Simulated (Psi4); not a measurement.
# RbCl (SMILES [Cl][Rb]): MN15/def2-SVP (core potential, sweep point 3)

What is the vertical singlet–triplet gap of RbCl at MN15/def2-SVP (core potential, sweep point 3)? 

The results are computed with Psi4 1.11.

4 further runs of the same task are left out: 4 set aside as unsound or not needed.

**1. The structure to begin with**

RbCl: 2 atoms, total charge 0, spin state singlet. As SMILES, `[Cl][Rb]`. Geometry: a GFN2-xTB relaxation, a rough one for these elements and not checked as a minimum.

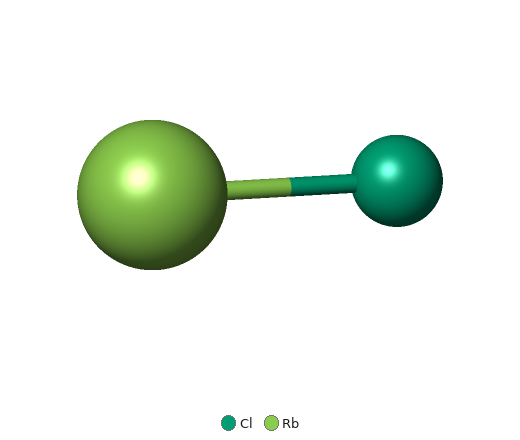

The structure, seen from a chosen angle (chlorine teal, rubidium green).

**2. The energy at MN15/def2-SVP (core potential, sweep point 3)**

input.in

```
memory 1.6 GB

molecule {
  0 1
  Cl     0.000000     0.000000     0.000000
  Rb     0.000000     0.000000     2.714820
  symmetry c1
}

set puream true
set scf_type pk
set dft_radial_points 99
set dft_spherical_points 590
set d_convergence 0.0001
set e_convergence 0.0001

energy("mn15/def2-SVP")
print_variables()
```

The run is started by

```
$ psi4 -i input.in -o input.out -n 1
```

input.out:

```text
[...]
    !!!  WARNING: ECP capability is in beta. Please check occupations closely.  !!!
[...]
  Running in c1 symmetry.
[...]
  Nuclear repulsion =   29.823013397761176
[...]
  Multiplicity = 1
[...]
  Nalpha       = 13
  Nbeta        = 13
[...]
    Number of basis functions: 42
[...]
   @RKS iter   1:  -483.97736087065203   -6.15556e-01   8.67247e-03 ADIIS/DIIS
[...]
   @RKS iter   5:  -484.05539078010145   -1.17580e-05   2.33688e-05 DIIS
[...]
    Orbital Energies [Eh]
    ---------------------
    Doubly Occupied:
       1A   -100.163413     2A     -9.009630     3A     -7.028515
       4A     -7.028266     5A     -7.028266     6A     -1.315380
       7A     -0.702987     8A     -0.676434     9A     -0.676434
      10A     -0.640475    11A     -0.234521    12A     -0.230698
      13A     -0.230698
[...]
  @RKS Final Energy:  -484.05539078010145
   => Energetics <=
    Nuclear Repulsion Energy =             29.8230133977611764
    One-Electron Energy =                -737.4320320090151881
    Two-Electron Energy =                 241.8113476842218859
    DFT Exchange-Correlation Energy =     -18.2577198530693394
    Empirical Dispersion Energy =           0.0000000000000000
    VV10 Nonlocal Energy =                  0.0000000000000000
    Total Energy =                       -484.0553907801013906
[...]
 Multipole Moments:
 ------------------------------------------------------------------------------------
     Multipole            Electronic (a.u.)      Nuclear  (a.u.)        Total (a.u.)
 ------------------------------------------------------------------------------------
 L = 1.  Multiply by 2.5417464519 to convert [e a0] to [Debye]
 Dipole X            :          0.0000000            0.0000000            0.0000000
 Dipole Y            :         -0.0000000            0.0000000           -0.0000000
 Dipole Z            :         52.2447815          -48.3059292            3.9388523
 Magnitude           :                                                    3.9388523
[...]
```

Run time: 7.2 s. Hardware: 1 thread of Intel Xeon Platinum 8259CL at 2.50GHz (Skylake/Cascade Lake), shared host; peak memory 0.49 GiB.

**3. The triplet, same level**

calc.in

```
memory 1600 mb

molecule {
  0 3
  Cl     0.000000     0.000000     0.000000
  Rb     0.000000     0.000000     2.714820
  symmetry c1
}

set basis def2-SVP
set reference uks
set puream true
set scf_type pk
set dft_radial_points 99
set dft_spherical_points 590
set d_convergence 0.0001
set e_convergence 0.0001
set maxiter 100

e, wfn = energy('mn15', return_wfn=True)
print_variables()
```

The run is started by

```
$ psi4 -i calc.in -o calc.out -n 1
```

calc.out:

```text
[...]
    !!!  WARNING: ECP capability is in beta. Please check occupations closely.  !!!
[...]
  Running in c1 symmetry.
[...]
  Nuclear repulsion =   29.823013397761176
[...]
  Multiplicity = 3
[...]
  Nalpha       = 14
  Nbeta        = 12
[...]
    Number of basis functions: 42
[...]
   @UKS iter   1:  -483.85489362260176   -4.93089e-01   4.60089e-03 DIIS/ADIIS
[...]
   @UKS iter   4:  -483.88346358318080   -8.79477e-05   5.68821e-05 DIIS
[...]
   @S^2 Observed:                2.001404930E+00
[...]
    Orbital Energies [Eh]
    ---------------------
    Alpha Occupied:
       1A   -100.415737     2A     -9.261500     3A     -7.297530
       4A     -7.271055     5A     -7.270927     6A     -1.313657
       7A     -0.913324     8A     -0.676448     9A     -0.672876
      10A     -0.671874    11A     -0.476189    12A     -0.438175
      13A     -0.435561    14A     -0.101794
    Alpha Virtual:
      15A     -0.002710    16A     -0.000609    17A      0.006066
      18A      0.040590    19A      0.044393    20A      0.044531
      21A      0.051535    22A      0.055763    23A      0.066807
      24A      0.272439    25A      0.276770    26A      0.289972
[...]
  @UKS Final Energy:  -483.88346358318080
   => Energetics <=
    Nuclear Repulsion Energy =             29.8230133977611764
    One-Electron Energy =                -733.3752944869945622
    Two-Electron Energy =                 237.8051095708901244
    DFT Exchange-Correlation Energy =     -18.1362920648376367
    Empirical Dispersion Energy =           0.0000000000000000
    VV10 Nonlocal Energy =                  0.0000000000000000
    Total Energy =                       -483.8834635831808555
[...]
 Multipole Moments:
 ------------------------------------------------------------------------------------
     Multipole            Electronic (a.u.)      Nuclear  (a.u.)        Total (a.u.)
 ------------------------------------------------------------------------------------
 L = 1.  Multiply by 2.5417464519 to convert [e a0] to [Debye]
 Dipole X            :         -0.0000000            0.0000000           -0.0000000
 Dipole Y            :          0.0000000            0.0000000            0.0000000
 Dipole Z            :         47.5627963          -48.3059292           -0.7431329
 Magnitude           :                                                    0.7431329
[...]
```

It took 7.5 s on 1 thread of Intel Xeon Platinum 8259CL at 2.50GHz (Skylake/Cascade Lake), shared host; peak memory 0.5 GiB.

**4. Summary of results**

Level: MN15/def2-SVP (core potential, sweep point 3).

```
                                        quantity          value
                           singlet: total energy  -484.05539 Eh
                          singlet: dipole moment        10.01 D
                            singlet: HOMO energy       -6.28 eV
                            singlet: LUMO energy       -0.32 eV
                          singlet: HOMO–LUMO gap        5.96 eV
                           triplet: total energy  -483.88346 Eh
                          triplet: dipole moment         1.89 D
     triplet: HOMO energy (highest over α and β)       -2.77 eV
                                   triplet: ⟨S²⟩          2.001
vertical energy of the triplet above the singlet       4.678 eV
```

What this shows: At this shape the triplet lies 4.68 eV (108 kcal/mol) above the singlet.
